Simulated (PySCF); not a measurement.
## Electronic structure of C₆H₅F₂N₃ (SMILES N#Cc1cnn(CC(F)F)c1) in real space

Input

```
{"job": {"kind": "nmr", "xc": "PBE0", "basis": "pcSseg-1"}, "charge": 0, "multiplicity": 1}
N     -4.120113     1.029611     1.344677
C     -3.147816     0.664658     0.859488
C     -1.967315     0.202777     0.260981
C     -1.761809    -1.033636    -0.397435
N     -0.530071    -1.121292    -0.838170
N      0.075504     0.018396    -0.499391
C      1.468293     0.199010    -0.780331
C      2.324887    -0.366461     0.359697
F      2.166423     0.382180     1.476203
F      3.632518    -0.300335     0.033092
C     -0.744425     0.846391     0.173316
H     -2.465539    -1.826079    -0.552955
H      1.696630     1.261744    -0.897635
H      1.717751    -0.341805    -1.696590
H      2.076907    -1.409589     0.607644
H     -0.429422     1.803376     0.535998
```

Launched as:

```sh
OMP_NUM_THREADS=1 python probes_run.py task.json out
```

Geometry: GFN2-xTB.

Method: PBE0/pcSseg-1, SCF density, gas phase, non-relativistic in PySCF.

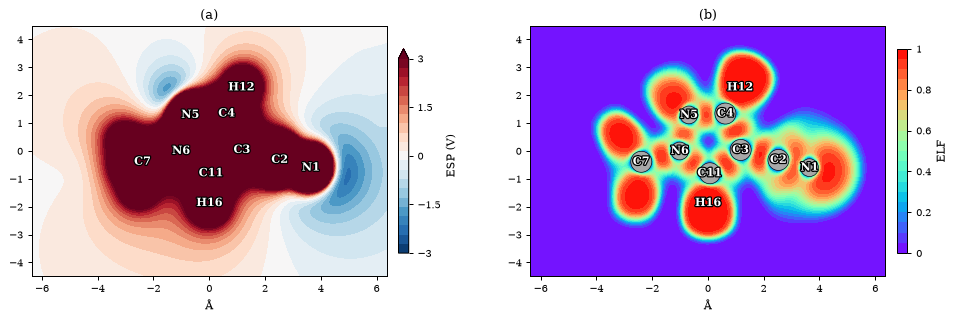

Figure 1. (a) electrostatic potential; (b) ELF on the plane of atoms C2, C3 and C4. Grey discs cover the atomic cores in the ELF map.

**Read the bonding off the picture.**

The section cuts through N, C and H sites.
C–N (1.15 Å): the ELF peaks at about 0.85 between the atoms (a multiple bond).
N–N (1.33 Å): the ELF peaks at about 0.90 between the atoms; localised, covalent bonding.
C–C (1.38 Å): the ELF peaks at about 0.95 between the atoms, as expected for localised, covalent bonding.
C–H (1.07 Å): the ELF climbs to about 1 towards the hydrogen, as it does in any bond to H (an ordinary covalent bond to hydrogen).
C–N (1.31 Å): the ELF peaks at about 0.90 between the atoms, as expected for localised, covalent bonding.
The ELF also peaks beside N1 and N5, away from the bonds: lone-pair regions.
In this plane, outside the dense part of the molecule, the potential is most negative (−2.2 V) near N1.

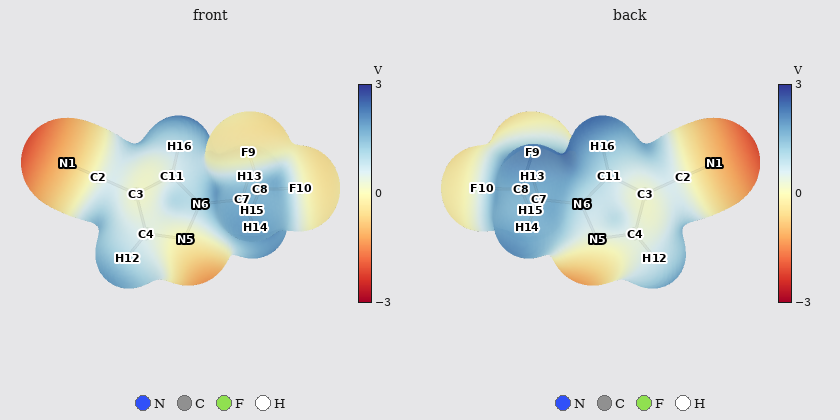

Figure 2. The electrostatic potential painted on the density surface at 0.004 e/bohr³, seen from the front and from behind; red is negative and blue positive.

**Which sites attract a positive test charge, and which a negative one?**

A positive charge is drawn to the negative regions and a negative charge to the positive ones. The most negative region (about −2.0 V, or −46 kcal/mol for a unit charge) lies over N1, the most positive (about +2.4 V, or +55 kcal/mol for a unit charge) over C7, C11, H13 and H16. N1 is a likely acceptor of a hydrogen bond.

**What dipole moment does the calculation give?**

Its dipole moment is 4.05 D.

Cost: the PBE0/pcSseg-1 NMR shielding run behind this (16 atoms in its input) took 2.2 min on one thread (processor not recorded).
